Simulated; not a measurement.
CH$_{5}$AsOSi

```csv
atom,x (Å),y (Å),z (Å)
O,1.0652,-1.4703,-0.8282
C,0.2458,-0.6994,-0.4000
Si,0.5207,1.2282,-0.5193
As,-1.5011,-1.4067,0.4190
H,1.2731,1.6352,0.7018
H,1.3101,1.5415,-1.7412
H,-0.7994,1.9213,-0.5429
H,-0.7694,-2.4217,1.2933
H,-1.5389,-0.3427,1.5197
```

All numbers below come from RKS B3LYP/def2-SVP.

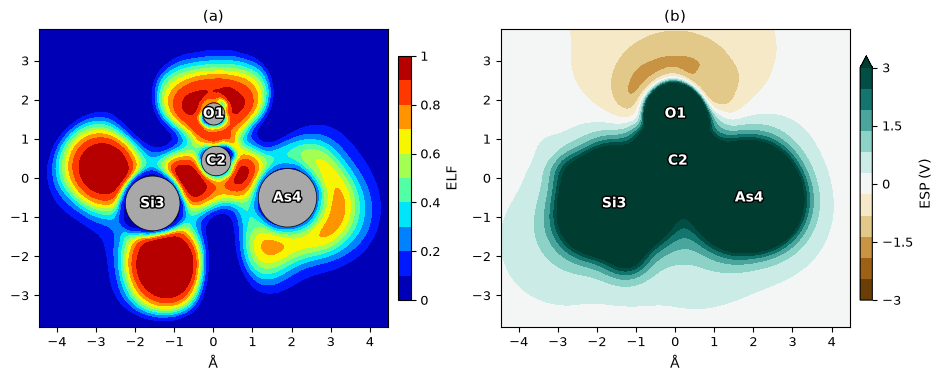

Figure 1. (a) electron localisation function; (b) molecular electrostatic potential on the plane of atoms O1, C2 and Si3. Grey discs cover the atomic cores in the ELF map.

Q: Read the bonding off the picture.

A:
- Atoms in the plane: O, C, Si and As.
- C–O (1.20 Å): the ELF peaks at about 0.85 between the atoms: a short, multiple covalent bond.
- C–Si (1.95 Å): the ELF peaks at about 1 between the atoms (a covalent bond).
- C–As (2.05 Å): the ELF peaks at about 0.95 between the atoms: a shared electron pair.
- The ELF also peaks beside O1, away from the bonds: lone-pair regions.
- In this plane, outside the dense part of the molecule, the potential is most negative (−1.5 V) near O1.

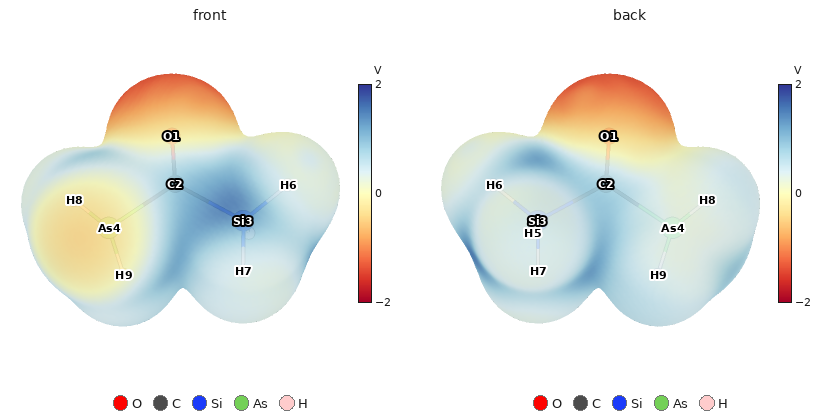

Figure 2. The molecular electrostatic potential painted on the density surface at 0.002 e/bohr³, seen from the front and from behind; red is negative and blue positive.

Q: Where is the surface potential most negative and most positive?

A: The most negative region (about −1.3 V) lies over O1, the most positive (about +1.5 V) over Si3. O1 is a likely acceptor of a hydrogen bond.

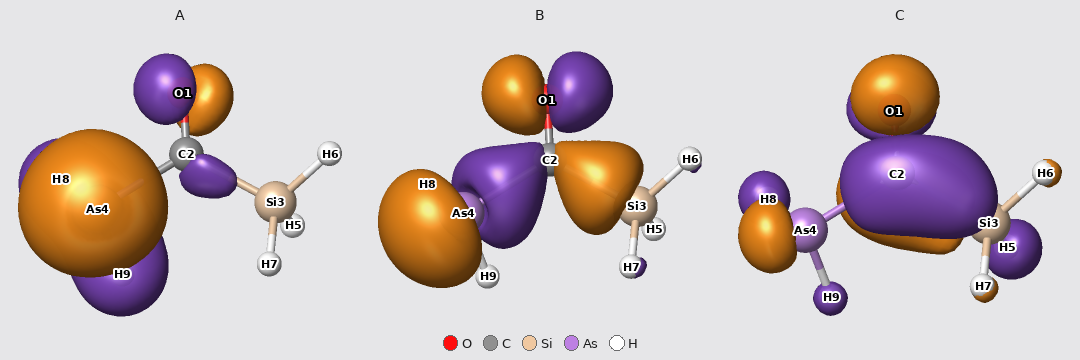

Figure 3. Three frontier orbitals at ±0.1 Å⁻³ᐟ² (orange and purple are the two phases), in no order.

Q: Order the three orbitals by energy and name them.

A: A is the HOMO−1 (−8.07 eV). It lies mainly on As4 (about 65 %), O1 (about 10 %), H8 (about 10 %) and H9 (about 10 %). B is the HOMO (−6.22 eV). Its weight (Hirshfeld) is mainly on O1 (about 35 %), As4 (about 30 %), C2 (about 15 %) and Si3 (about 10 %). C is the LUMO (−1.77 eV). It lies mainly on C2 (about 40 %), O1 (about 30 %), Si3 (about 15 %) and As4 (about 10 %); π-antibonding (π*) across C2–O1.

Q: What is the HOMO–LUMO gap?

A: 4.45 eV between the orbital energies.

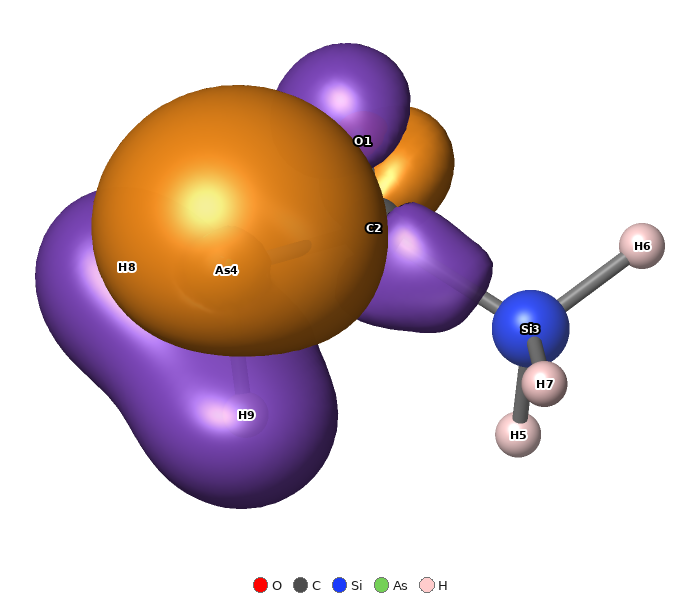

Figure 4. The HOMO−1 at ±0.08 Å⁻³ᐟ² (orange and purple are the two phases), seen at a tilt.

Q: Describe this orbital and give its energy.

A: It lies mainly on As4 (about 65 %), O1 (about 10 %), H8 (about 10 %) and H9 (about 10 %). Its energy is −8.07 eV.

Timing: the B3LYP/def2-SVP relaxation behind this (9 atoms in its input) needed 55 s of wall time on 2 threads of Arm Neoverse V1, with a peak memory of 0.23 GiB. The command was `dft run input.yaml --threads 2 --pin off --max-ram 3072MiB --backend cpu --events-out ev --progress --plain --runs-dir out`. The host was shared, and the program was a development build.
